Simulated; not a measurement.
# What other settings do to the phonons of V2NO2 monolayer, part 2 of 2

Which inputs matter for the phonons of V2NO2 monolayer, and which break the run?

DFT PBEsol, scalar-relativistic, plane waves, PAW; PAW set soft_1.

So far, highest frequency on the path or at a solved wavevector (cm⁻¹): step 3 (response at finite wavevector) 657.

## 5. Test: symmetry off

The change under test: symmetry off. The result should not change, only the cost. Against the base run the input also has no q mesh and a 18×18×1 k mesh.

This step: DFT PBEsol, scalar-relativistic, plane waves, PAW; PAW set soft_1.

Contents of input.yaml:

```yaml
crystal:
  lattice:
    - [2.8714334083, 0.0, 0.0]
    - [-1.4357167041, 2.4867342769, 0.0]
    - [0.0, 0.0, 32.6]
  atoms:
    - { symbol: "N", position: [0.0, 0.0, 0.3067484663] }
    - { symbol: V, position: [0.3333333333, 0.6666666667, 0.3417799602] }
    - { symbol: V, position: [0.6666666667, 0.3333333333, 0.2717169724] }
    - { symbol: O, position: [0.6666666667, 0.3333333333, 0.3723333869] }
    - { symbol: O, position: [0.3333333333, 0.6666666667, 0.2411635456] }
  symmetry: { detect: false }
  periodic: [true, true, false]
kpoints:
  mp_grid: { grid: [18, 18, 1] }
hamiltonian:
  xc: pbesol
  pseudopotentials: { kind: paw, paw: { folder: soft_1 }, xc_functional: pbe }
scf:
  occupations: { method: methfessel_paxton, width: 0.2 }
output:
  eigenvalues: true
phonons:
  method: dfpt
```

Started as:

```
$ dft run input.yaml --threads 8 --pin off --max-ram 16384MiB --backend cpu --events-out ev --progress --plain --runs-dir out
```

Numbers of over 12 decimals in the logs are rounded to 6 here.

Log:

```text
Engine: dft, aarch64-unknown-linux-gnu
Pseudopotentials: kind: paw
Pseudopotential: N, paw, valence charge 5, recommended cutoff 420 eV (normal), soft_1/N.paw
Pseudopotential: V, paw, valence charge 13, recommended cutoff 420 eV (normal), soft_1/V.paw
Pseudopotential: O, paw, valence charge 6, recommended cutoff 420 eV (normal), soft_1/O.paw
Functional definition: PBEsol
  exchange = pbesol_x
  correlation = pbesol_c
Crystal: 5 atoms, lattice volume = 232.780 Å³
Basis set: ecut = 420 eV, 4573 PW (Γ), exchange–correlation on 40×40×450 points (8 copies of the dense FFT grid, shifted against one another)
Bands: 27, of which v1, the nominal top of the filled ones, is band 22 counted from 1 (21 counted from 0)
Symmetry: 1 space group operations
k-points: 164 of 324 (time reversal used)
Non-local potential: N, projectors of the file, l = 0: 2, l = 1: 2, l = 2: 1
Non-local potential: V, projectors of the file, l = 0: 3, l = 1: 2, l = 2: 3, l = 3: 1
Non-local potential: O, projectors of the file, l = 0: 2, l = 1: 2, l = 2: 1
PAW form: soft (Blöchl's): semilocal exchange-correlation on the pseudo side does not see the compensation charge
PAW frozen core: N, regenerated for the run's functional, and the local potential with it (the file was generated under x = pbe(κ = 0.804, μ = 0.219515), c = pbe(β = 0.066725))
PAW frozen core: V, regenerated for the run's functional, and the local potential with it (the file was generated under x = pbe(κ = 0.804, μ = 0.219515), c = pbe(β = 0.066725))
PAW frozen core: O, regenerated for the run's functional, and the local potential with it (the file was generated under x = pbe(κ = 0.804, μ = 0.219515), c = pbe(β = 0.066725))
PAW one-centre angular grid: N, 110 points (default); XC on 64 Gauss nodes
PAW one-centre angular grid: V, 590 points (default); XC on 64 Gauss nodes
PAW one-centre angular grid: O, 110 points (default); XC on 64 Gauss nodes
Initial density: superposition of atomic densities (neutral atoms: chi_scale 0, normalization atom)
Initial wavefunctions: pseudopotential atomic-orbital guess
Functional: x = pbesol(κ = 0.804, μ = 0.123457), c = pbesol(β = 0.046)
SCF iter   1: F=—  HF=-7280.113672 eV  |F-HF|=—  |Δ(HF+E_count)|=         —  Δρ=9.83e-2  dr2=2.41e1  ethr=3.10e-3  ⟨swp⟩=12.3  Hψ=32704  notcnv=0
preconditioner: auto → LDOS  [metal: Δε(μ)=0.041 eV  Ē_g=10.950 eV  σ=0.200 eV  W_gap=0.17  n_scr=20 (ndim 8)  ℏωp=12.6 eV  f_vac=0.769  D(μ)=1.69/eV (n_scr^D=10)  β→1.0]
SCF iter   2: F=—  HF=-7281.056537 eV  |F-HF|=—  |Δ(HF+E_count)|=   9.43e-1  S|Δr|=    0.00e0  Δρ=1.70e-1  dr2=7.16e1  ethr=3.10e-3  ⟨swp⟩=5.1  Hψ=16119  notcnv=0  defer=21  recentre
SCF iter   3: F=—  HF=-7275.422073 eV  |F-HF|=—  |Δ(HF+E_count)|=    5.63e0  S|Δr|=    0.00e0  Δρ=3.61e-2  dr2=3.47e0  ethr=3.10e-3  ⟨swp⟩=5.0  Hψ=16198  notcnv=0
SCF iter   4: F=—  HF=-7274.771113 eV  |F-HF|=—  |Δ(HF+E_count)|=   6.51e-1  S|Δr|=    0.00e0  Δρ=5.60e-3  dr2=7.54e-2  ethr=3.10e-3  ⟨swp⟩=3.7  Hψ=10939  notcnv=0
SCF iter   5: F=—  HF=-7274.756816 eV  |F-HF|=—  |Δ(HF+E_count)|=   1.43e-2  S|Δr|=    0.00e0  Δρ=1.70e-3  dr2=8.03e-3  ethr=1.75e-4  ⟨swp⟩=3.5  Hψ=10437  notcnv=0
SCF iter   6: F=—  HF=-7274.756038 eV  |F-HF|=—  |Δ(HF+E_count)|=   7.78e-4  S|Δr|=    0.00e0  Δρ=3.71e-4  dr2=3.41e-4  ethr=1.87e-5  ⟨swp⟩=3.3  Hψ=8048  notcnv=0
SCF iter   7: F=—  HF=-7274.756051 eV  |F-HF|=—  |Δ(HF+E_count)|=   1.22e-5  S|Δr|=    0.00e0  Δρ=1.47e-4  dr2=6.35e-5  ethr=7.92e-7  ⟨swp⟩=3.6  Hψ=10792  notcnv=0
SCF iter   8: F=—  HF=-7274.756046 eV  |F-HF|=—  |Δ(HF+E_count)|=   4.73e-6  S|Δr|=    0.00e0  Δρ=5.98e-5  dr2=1.07e-5  ethr=1.48e-7  ⟨swp⟩=2.2  Hψ=6555  notcnv=0
SCF iter   9: F=—  HF=-7274.756046 eV  |F-HF|=—  |Δ(HF+E_count)|=   4.03e-7  S|Δr|=    0.00e0  Δρ=1.49e-5  dr2=8.89e-7  ethr=2.48e-8  ⟨swp⟩=3.3  Hψ=9323  notcnv=0
SCF iter  10: F=—  HF=-7274.756040 eV  |F-HF|=—  |Δ(HF+E_count)|=   5.61e-6  S|Δr|=    0.00e0  Δρ=3.22e-6  dr2=2.90e-8  ethr=2.07e-9  ⟨swp⟩=3.0  Hψ=8634  notcnv=0
SCF iter  11: F=—  HF=-7274.756040 eV  |F-HF|=—  |Δ(HF+E_count)|=   3.02e-8  S|Δr|=    0.00e0  Δρ=4.72e-7  dr2=3.69e-10  ethr=6.75e-11  ⟨swp⟩=3.7  Hψ=10451  notcnv=0
SCF iter  12: F=—  HF=-7274.756040 eV  |F-HF|=—  |Δ(HF+E_count)|=  4.19e-10  S|Δr|=    0.00e0  Δρ=1.83e-7  dr2=6.74e-11  ethr=1.00e-12  ⟨swp⟩=4.1  Hψ=11385  notcnv=0
SCF iter  13: F=-7274.756040 eV  HF=-7274.756040 eV  |F-HF|=4.27e-11  |Δ(HF+E_count)|=  3.32e-10  S|Δr|=    0.00e0  Δρ=4.49e-8  dr2=3.91e-12  ethr=1.00e-12  ⟨swp⟩=14.0  Hψ=39810  notcnv=0
SCF 1 converged in 13 iterations: F = -7274.756040 eV  dr2 = 3.91e-12
[...]
DFPT response loops at Γ: preconditioner auto → none (partly filled bands, converged f_vac=0.783); β = 0.50; Broyden in place of MSR1
```

Elapsed: 4.2 min, on 8 threads of Arm Neoverse V2, shared host; peak memory 3.5 GiB.

The run was cut off at the time limit after its SCF cycle had converged; no result of it is taken.

The program's message: “Warning: R”

## 6. Test: Methfessel-Paxton smearing 0.05 eV

The change under test: Methfessel-Paxton smearing 0.05 eV. Smearing changes how the states near the Fermi level or the gap screen a displacement. Against the base run the input also has a 2×2×1 q mesh and a 18×18×1 k mesh.

Changes to input.yaml since step 5:

```diff
@@ -11,3 +11,2 @@
     - { symbol: O, position: [0.3333333333, 0.6666666667, 0.2411635456] }
-  symmetry: { detect: false }
   periodic: [true, true, false]
@@ -19,3 +18,3 @@
 scf:
-  occupations: { method: methfessel_paxton, width: 0.2 }
+  occupations: { method: methfessel_paxton, width: 0.05 }
 output:
@@ -24 +23,10 @@
   method: dfpt
+  qmesh: [2, 2, 1]
+  temperatures: { t_max: 1000, t_step: 50 }
+  qpath:
+    path:
+      - [0.0, 0.0, 0.0]
+      - [0.5, 0.0, 0.0]
+      - [0.33333333, 0.33333333, 0.0]
+      - [0.0, 0.0, 0.0]
+    npoints: 10
```

Log:

```text
[...]
Crystal: 5 atoms, lattice volume = 232.780 Å³
Basis set: ecut = 420 eV, 4573 PW (Γ), exchange–correlation on 40×40×450 points (8 copies of the dense FFT grid, shifted against one another)
Bands: 27, of which v1, the nominal top of the filled ones, is band 22 counted from 1 (21 counted from 0)
Symmetry: 12 space group operations
k-points: 37 of 324 (irreducible under 6 space group operations, time reversal used)
[...]
SCF iter   1: F=—  HF=-7280.113649 eV  |F-HF|=—  |Δ(HF+E_count)|=         —  Δρ=9.84e-2  dr2=2.42e1  ethr=3.10e-3  ⟨swp⟩=14.3  Hψ=7684  notcnv=0
[...]
SCF iter  13: F=-7274.754331 eV  HF=-7274.754331 eV  |F-HF|=1.82e-12  |Δ(HF+E_count)|=  2.76e-10  S|Δr|=    0.00e0  Δρ=2.88e-8  dr2=1.34e-12  ethr=1.00e-12  ⟨swp⟩=20.2  Hψ=8641  notcnv=0
SCF 1 converged in 13 iterations: F = -7274.754331 eV  dr2 = 1.34e-12
[...]
SCF converged after 13 iterations
[...]
Free energy (F): -7274.754331 eV
[...]
Internal energy: -7274.753244 eV  (E = F + TS)
E sigma→0 (E₀):  -7274.754060 eV
Entropy (-TS):   -0.001087 eV (-0.217 meV/atom)
Fermi energy:    -6.306208 eV
[...]
--- Band table (eV; the first three rows and the last of 37) ---
  k-point 0: bands = [... 18 lower, -8.7955, -8.7955, -7.4769, -7.4769, -6.4036, -6.2197, -6.2197, -4.8824, ... 1 higher]
  k-point 1: bands = [... 18 lower, -9.0179, -8.9913, -7.3410, -7.2780, -6.5115, -6.2090, -6.0652, -4.8983, ... 1 higher]
  k-point 2: bands = [... 18 lower, -9.3697, -8.8494, -7.2605, -6.9186, -6.4707, -6.1384, -5.8645, -4.9379, ... 1 higher]
  k-point 36: bands = [... 18 lower, -10.3976, -10.3976, -6.4708, -6.3312, -6.3312, -5.1964, -5.1964, -5.0543, ... 1 higher]
[...]
ASR residual: 3.504e-5 → 0.000e0 eV/Å²; symmetrization residual: 8.374e-6 eV/Å²
[...]
ASR residual per site (eV/Å²): 3.50e-5 1.05e-5 7.94e-6 3.34e-5 3.04e-5
[...]
--- Phonons (arbitrary-q DFPT): 2 irreducible q on the 2×2×1 mesh ---
[...]
interpolated dispersion: 31 rows × 15 modes
[...]
```

Elapsed: 3.3 min, on 8 threads; peak memory 1.9 GiB.

This step gave:

| Item | Value |
| --- | --- |
| sum-rule residual before enforcement | 3.50e-5 eV/Å² |
| lowest frequency on the path | -265.7 cm⁻¹ |
| highest frequency on the path or at a solved wavevector | 660.4 cm⁻¹ |
| highest optical mode at the zone centre (no LO-TO term) | 655.5 cm⁻¹ |
| lowest optical zone-centre mode | 60.78 cm⁻¹ |
| lowest mode on the q mesh (acoustic modes at Γ apart) | -263.1 cm⁻¹ |

Frequencies (cm⁻¹) solved at each irreducible wavevector; negative means imaginary. Frequencies by wavevector, by row:

```tsv
q in reciprocal lattice units	star	mode 1	mode 2	mode 3	mode 4	mode 13	mode 14	mode 15
0 0 0	1	0	0	0	60.8	602.1	602.1	655.5
0 -0.5 0	3	-263.1	-165.6	-85.5	-80.7	583.2	629.3	660.4
```

Patterns of degenerate modes are one choice out of their space. The modes at Γ (shares of kinetic energy by element, %):

```tsv
mode	frequency (cm⁻¹)	symmetry	N %	V %	O %
1	0.0	acoustic	9	69	22
2	0.0	acoustic	9	69	22
3	0.0	acoustic	9	69	22
4	60.8	Eg	0	93	7
5	60.8	Eg	0	93	7
6	276.5	A1g	0	82	18
7	346.9	Eu	0	24	76
8	346.9	Eu	0	24	76
9	358.0	Eg	0	7	93
10	358.0	Eg	0	7	93
11	527.9	A1g	0	18	82
12	582.3	A2u	2	20	78
13	602.1	Eu	91	7	2
14	602.1	Eu	91	7	2
15	655.5	A2u	88	12	0
```

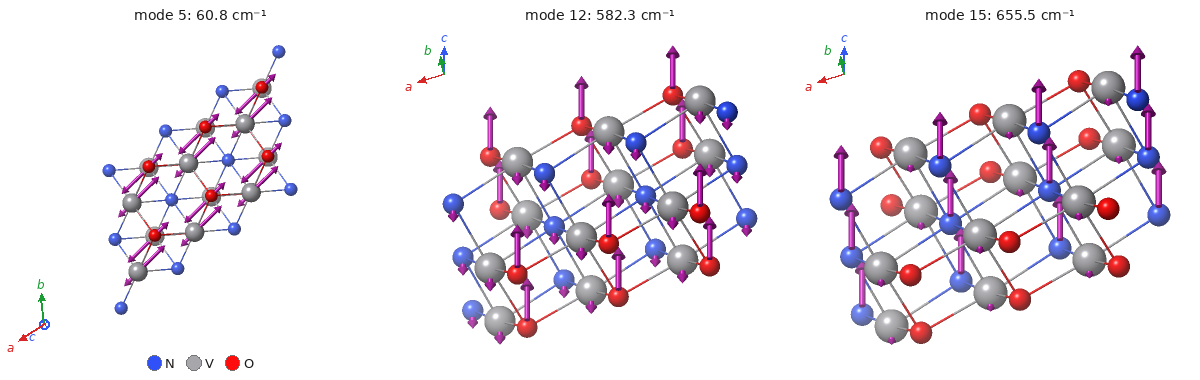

Displacement patterns of modes 5, 12 and 15 at Γ; arrows are exaggerated. 3×2×1 cells are drawn. Some periodic images of atoms are drawn too.

With Methfessel-Paxton smearing 0.05 eV the modes at Γ move by up to 67.3 cm⁻¹.

## 7. Summary of results

```
highest optical mode at the zone centre (no LO-TO term), base                               : 656 cm⁻¹
lowest optical zone-centre mode, base                                                       : 129 cm⁻¹
highest optical mode at the zone centre (no LO-TO term), Methfessel-Paxton smearing 0.05 eV : 656 cm⁻¹
lowest optical zone-centre mode, Methfessel-Paxton smearing 0.05 eV                         : 60.8 cm⁻¹
```

What this shows: With fixed occupations the run was refused at the start: fixed occupations on a metal. With symmetry off the run was stopped at its time limit after 254 s, which says nothing on the setting. With Methfessel-Paxton smearing 0.05 eV the modes at Γ move by up to 67.3 cm⁻¹. The base run itself has imaginary modes: it ran to its end, but the structure is not a minimum. With no gap, or one that is small against the smearing, the frequencies hang on the k mesh and the smearing, most of all near Kohn anomalies. The phonon runs are without spin polarisation, although the cell has an odd electron count. In a sheet or slab the interpolated bending branch near Γ is rough, since the rotational sum rule isn't imposed. The PAW files were made for PBE and serve the other functionals too. A phonon run warned that its eigensolver left some bands unconverged in a pass. The starting cell was built on a prototype and not taken from a measurement. These are harmonic frequencies at zero temperature: anharmonic shifts, linewidths and thermal expansion are left out.

[Logs are printed without paths, hosts, clocks, repeated set-up lines and the standing remarks that a program may print on its own settings, such as how far it seeks lower states.]

[Hosts, paths, dates, database ids (printed as entryN), source tags and the programs' standing remarks are cut or masked in the printed files.]
